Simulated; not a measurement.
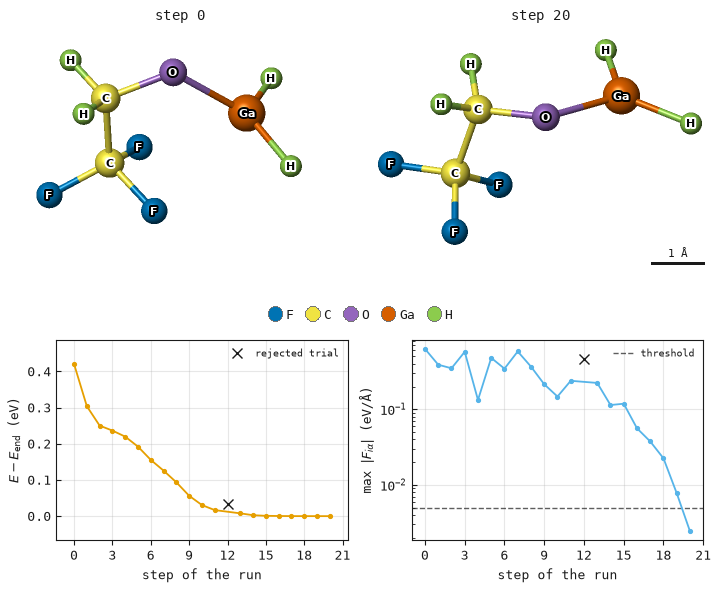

First and last geometry of a relaxation of C2H4F3GaO, with the history of the run. A ball-and-stick model, seen at a tilt.

The start comes from GFN2-xTB.

All numbers below come from an electronic-structure code, RKS PBE0-D4/def2-TZVP. Set-up: force threshold 0.005 eV/Å; at most 150 steps.

What do the curves and the structures tell?

Answer. It converged. The largest move after the best rigid fit is that of an F atom, 1.22 Å. By element the largest moves are F 1.22 Å, H 1.12 Å, O 0.93 Å, Ga 0.44 Å, C 0.33 Å. Some distances before and after: F–Ga 2.590 → 4.126 Å, C–Ga 2.787 → 3.501 Å, F–Ga 2.548 → 3.158 Å, C–F 1.357 → 1.333 Å. Bond angles that change, for instance: H–Ga–H 124.1° → 131.9°, F–C–C 116.2° → 110.8°, O–Ga–H 117.6° → 112.9°. Among other motions, groups turn about C–O by about 85°, Ga–O by about 80°. The energy falls by 0.420 eV in 19 accepted moves (20 points after the start). The largest force component goes from 0.63 to 0.0024 eV/Å. The line search rejected the trial step at point 12 of the run, counted from 0.

Timing: a run of the PBE0-D4/def2-TZVP relaxation behind this (11 atoms in its input) took 2 min of wall time on 4 threads of Arm Neoverse V2. Command: `dft run in.yaml --threads 4 --pin off --events-out ev --progress --plain --max-ram 11315MiB`. The host was shared, and the program was a development build.
